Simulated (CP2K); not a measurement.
# AlH3Cl− (SMILES [AlH3-][Cl]): MNDOD

Aim: the energy difference between two shapes of AlH3Cl− at MNDOD, from 2 runs. 

Program for the calculation: CP2K 2026.2.

4 further runs of the same task are left out: 1 that didn't finish, 3 set aside as unsound or not needed.

**1. The structure to begin with**

AlH3Cl− has 5 atoms, charge -1, and is taken as a singlet. SMILES: `[AlH3-][Cl]`. The shape comes from GFN2-xTB, which is rough for such elements, and wasn't checked as a minimum.

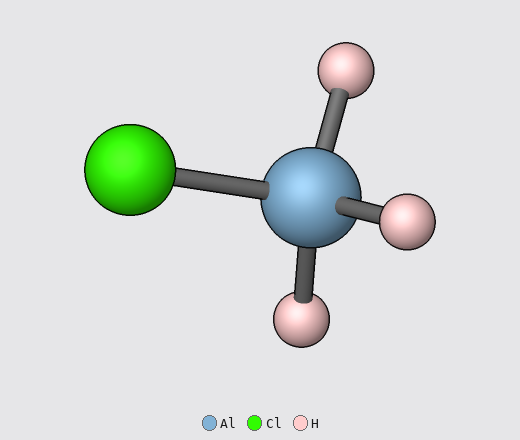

Viewed from a chosen angle; aluminium light blue, chlorine green, hydrogen pink.

**2. Energy and gradient at MNDOD**

The input, calc.inp:

```
&FORCE_EVAL
  METHOD QS
  &DFT
    CHARGE -1
    MULTIPLICITY 1
    &QS
      METHOD MNDOD
      EPS_DEFAULT 1.0E-10
      &SE
        &COULOMB
          CUTOFF [angstrom] 50
          RC_RANGE [angstrom] 0
        &END COULOMB
        &EXCHANGE
          CUTOFF [angstrom] 50
          RC_RANGE [angstrom] 0
        &END EXCHANGE
      &END SE
    &END QS
    &POISSON
      PERIODIC NONE
      POISSON_SOLVER ANALYTIC
    &END POISSON
    &SCF
      SCF_GUESS ATOMIC
      EPS_SCF 1.0E-07
      MAX_SCF 30
      &OT ON
        MINIMIZER DIIS
        PRECONDITIONER FULL_ALL
      &END OT
      &OUTER_SCF
        EPS_SCF 1.0E-07
        MAX_SCF 8
      &END OUTER_SCF
    &END SCF
    &PRINT
      &MOMENTS
        PERIODIC F
        REFERENCE COM
        MAX_MOMENT 1
      &END MOMENTS
      &MO_CUBES
        NLUMO 5
        NHOMO -1
        WRITE_CUBE F
      &END MO_CUBES
      &HIRSHFELD OFF
      &END HIRSHFELD
    &END PRINT
  &END DFT
  &SUBSYS
    # vacuum box
    &CELL
      ABC [angstrom] 11 10.6 10.4
      PERIODIC NONE
    &END CELL
    &COORD
      SCALED T
      Al   0.51788091   0.48240755   0.49370433
      Cl   0.36589182   0.48225000   0.61550721
      H    0.52851091   0.62192925   0.43392644
      H    0.49339455   0.37807075   0.38449279
      H    0.63410818   0.44758679   0.58055337
    &END COORD
  &END SUBSYS
  # extra output
  &PRINT
    &FORCES ON
    &END FORCES
  &END PRINT
&END FORCE_EVAL
&GLOBAL
  PROJECT calc
  RUN_TYPE ENERGY_FORCE
  PRINT_LEVEL MEDIUM
&END GLOBAL
```

Started as:

```bash
OMP_NUM_THREADS=1 cp2k.psmp -i calc.inp > calc.out 2>&1
```

The program printed:

```text
CP2K| version string:                                       CP2K version 2026.2
[...]
 GLOBAL| Method name                                                        CP2K
[...]
 GLOBAL| Run type                                                   ENERGY_FORCE
[...]
                             - Atoms:                                          5
[...]
                             - Spherical basis functions:                     21
[...]
 Number of electrons:                                                         14
[...]
     1 OT DIIS     0.15E+00    0.0     0.24645005       -11.6386010685 -1.16E+01
[...]
    28 OT DIIS     0.15E+00    0.0     0.00000008       -13.2148631589 -5.51E-13
  *** SCF run converged in    28 steps ***
  Core-core repulsion energy [eV]:                            305.12789813938178
  Core Hamiltonian energy [eV]:                              -586.65225735162483
  Two-electron integral energy [eV]:                         -156.14070963374667
  Electronic energy [eV]:                                    -664.72261216849813
  Total energy [eV]:                                         -359.59471402911635
  Atomic reference energy [eV]:                               355.95929852539899
  Heat of formation [kcal/mol]:                               -83.83467975450752
[...]
 SE_DIPOLE| Moment [Debye]          3.31577016       0.01036120      -2.51488454
 SE_DIPOLE| Derivative [a.u.]       0.00000000       0.00000000       0.00000000
 *** WARNING in qs_scf_post_se.F:140 :: Printing of MO cube files not ***
 *** implemented for Semi-Empirical method.                           ***
 ENERGY| Total FORCE_EVAL ( QS ) energy [hartree]            -13.214863158915708
 FORCES| Atomic forces [hartree/bohr]
 FORCES|   Atom     x               y               z               |f|
 FORCES|      1  4.19249931E-02  2.27603575E-04 -3.17997489E-02   5.26211068E-02
 FORCES|      2 -3.20837272E-02 -6.43507353E-05  2.43704616E-02   4.02900620E-02
 FORCES|      3  1.14226178E-03 -2.52759506E-02  8.21520164E-03   2.66020296E-02
 FORCES|      4  7.76254873E-03  1.88530611E-02  1.69992223E-02   2.65455954E-02
 FORCES|      5 -1.87460764E-02  6.25963658E-03 -1.77851367E-02   2.65877701E-02
 FORCES| Sum     0.00000000E+00  1.73472348E-17  5.55111512E-17
 FORCES| Total atomic force                                       5.81585287E-17
[...]
```

Wall time 0.36 s (1 thread of Arm Neoverse V2, shared host).

**3. The distorted shape at the same level**

The input, qs.inp:

```
&FORCE_EVAL
  METHOD QS
  &DFT
    CHARGE -1
    # Quickstep
    &QS
      METHOD MNDOD
      EPS_DEFAULT 1.0E-10
      &SE
        &COULOMB
          CUTOFF [angstrom] 50
          RC_RANGE [angstrom] 0
        &END COULOMB
        &EXCHANGE
          CUTOFF [angstrom] 50
          RC_RANGE [angstrom] 0
        &END EXCHANGE
      &END SE
    &END QS
    # no periodic images
    &POISSON
      PERIODIC NONE
      POISSON_SOLVER ANALYTIC
    &END POISSON
    # SCF settings
    &SCF
      SCF_GUESS ATOMIC
      EPS_SCF 1.0E-07
      MAX_SCF 30
      &OT
        MINIMIZER DIIS
        PRECONDITIONER FULL_ALL
      &END OT
      &OUTER_SCF
        EPS_SCF 1.0E-07
        MAX_SCF 8
      &END OUTER_SCF
    &END SCF
    &PRINT
      &MOMENTS
        PERIODIC F
        REFERENCE COM
        MAX_MOMENT 1
      &END MOMENTS
      &MO_CUBES
        NLUMO 5
        NHOMO -1
        WRITE_CUBE F
      &END MO_CUBES
      &HIRSHFELD OFF
      &END HIRSHFELD
    &END PRINT
  &END DFT
  &SUBSYS
    # vacuum box
    &CELL
      ABC 10.8 10.4 10.5
      PERIODIC NONE
    &END CELL
    &COORD
      SCALED T
      Al   0.51713130   0.47713889   0.49842781
      Cl   0.36812019   0.48221889   0.61799429
      H    0.52961944   0.61776793   0.42872724
      H    0.47873620   0.38223207   0.38200571
      H    0.63187981   0.43805889   0.58258400
    &END COORD
  &END SUBSYS
  # extra output
  &PRINT
    &FORCES ON
    &END FORCES
  &END PRINT
&END FORCE_EVAL

&GLOBAL
  PROJECT_NAME qs
  RUN_TYPE ENERGY_FORCE
  PRINT_LEVEL MEDIUM
&END GLOBAL
```

Started as:

```bash
OMP_NUM_THREADS=1 cp2k.psmp qs.inp > qs.out
```

The program printed:

```text
CP2K| version string:                                       CP2K version 2026.2
[...]
 GLOBAL| Method name                                                        CP2K
[...]
 GLOBAL| Run type                                                   ENERGY_FORCE
[...]
                             - Atoms:                                          5
[...]
                             - Spherical basis functions:                     21
[...]
 Number of electrons:                                                         14
[...]
     1 OT DIIS     0.15E+00    0.0     0.24318742       -11.6198536807 -1.16E+01
[...]
    30 OT DIIS     0.15E+00    0.0     0.00000008       -13.2067149938 -2.27E-13
  *** SCF run converged in    30 steps ***
  Core-core repulsion energy [eV]:                            309.29821288761082
  Core Hamiltonian energy [eV]:                              -585.59440762231077
  Two-electron integral energy [eV]:                         -166.15359289273721
  Electronic energy [eV]:                                    -668.67120406867946
  Total energy [eV]:                                         -359.37299118106864
  Atomic reference energy [eV]:                               355.95929852539899
  Heat of formation [kcal/mol]:                               -78.72162900657185
[...]
 SE_DIPOLE| Moment [Debye]          3.07707400       0.16382038      -3.23245461
 SE_DIPOLE| Derivative [a.u.]       0.00000000       0.00000000       0.00000000
 *** WARNING in qs_scf_post_se.F:140 :: Printing of MO cube files not ***
 *** implemented for Semi-Empirical method.                           ***
 ENERGY| Total FORCE_EVAL ( QS ) energy [hartree]            -13.206714993823562
 FORCES| Atomic forces [hartree/bohr]
 FORCES|   Atom     x               y               z               |f|
 FORCES|      1  4.55987511E-02  6.57647157E-03 -5.95946531E-02   7.53260828E-02
 FORCES|      2 -4.94124784E-02  2.13030280E-03  3.97527376E-02   6.34540098E-02
 FORCES|      3  3.13661762E-03 -2.57538930E-02  1.55766229E-02   3.02610733E-02
 FORCES|      4  1.36034395E-02  1.23466738E-02  2.16413515E-02   2.83873566E-02
 FORCES|      5 -1.29263298E-02  4.70044483E-03 -1.73760590E-02   2.21610381E-02
 FORCES| Sum     1.38777878E-17 -1.11022302E-16  1.52655666E-16
 FORCES| Total atomic force                                       1.89267792E-16
[...]
```

Run time: 0.38 s. Hardware: 1 thread of Arm Neoverse V2, shared host.

**4. Results**

At MNDOD:

```
                                                  quantity           value
                                 first shape: total energy    -13.21486 Eh
    first shape: heat of formation at this unrelaxed shape  -83.8 kcal/mol
                     first shape: largest force on an atom      2.706 eV/Å
                             distorted shape: total energy    -13.20671 Eh
distorted shape: heat of formation at this unrelaxed shape  -78.7 kcal/mol
                 distorted shape: largest force on an atom      3.873 eV/Å
                    energy change with the atoms displaced        0.222 eV
```

In words: With the atoms displaced the energy rises by 0.22 eV (5.1 kcal/mol). The first shape isn't relaxed at this level, so the change isn't measured from a minimum. The largest force (first shape) is 2.71 eV/Å: the shape isn't a stationary point for this species at this level.
